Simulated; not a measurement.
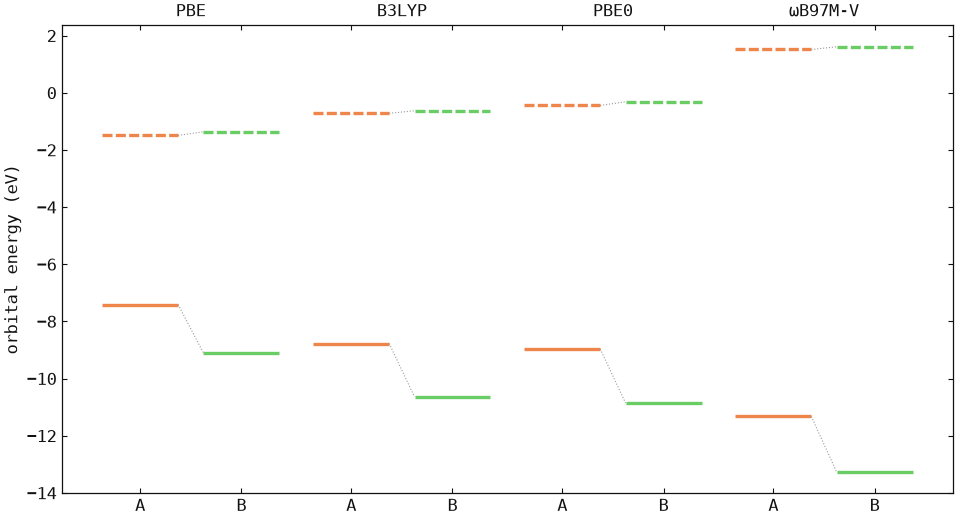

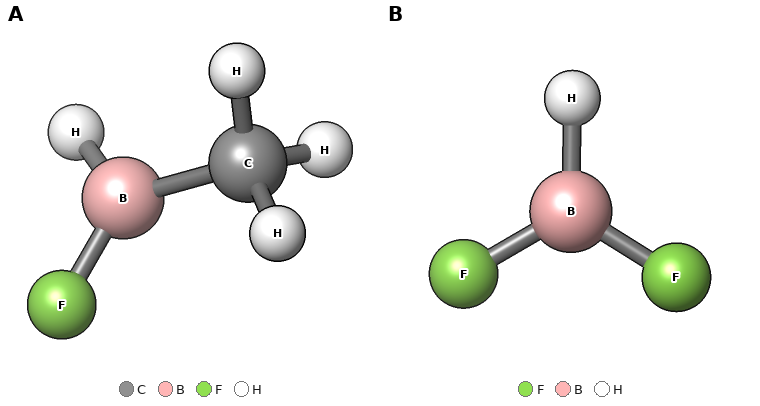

One change: A, CH₄BF (SMILES CBF), becomes B, BHF₂ (SMILES FBF). CH₃ on B is replaced by F. HOMO (solid) and LUMO (dashed) computed in def2-TZVPP at PBE0-D4/def2-TZVP geometries, both minima by their frequencies, gas phase. Empty levels above zero depend strongly on the basis.

### What does the change do to HOMO and LUMO?

PBE: the HOMO falls by 1.69 eV, the LUMO rises by 0.13 eV, and the separation goes from 5.92 to 7.74 eV. B3LYP: the HOMO falls by 1.87 eV, the LUMO rises by 0.09 eV, and the separation goes from 8.06 to 10.01 eV. PBE0: the HOMO falls by 1.89 eV, the LUMO rises by 0.13 eV, and the separation goes from 8.52 to 10.54 eV. ωB97M-V: the HOMO falls by 1.95 eV, the LUMO rises by 0.10 eV, and the separation goes from 12.84 to 14.88 eV.

### Do the functionals agree on the effect?

They agree on the direction for both levels; the HOMO shift lies between −1.95 and −1.69 eV and the LUMO shift between 0.09 and 0.13 eV, while the separations themselves differ by up to 7.1 eV between functionals.
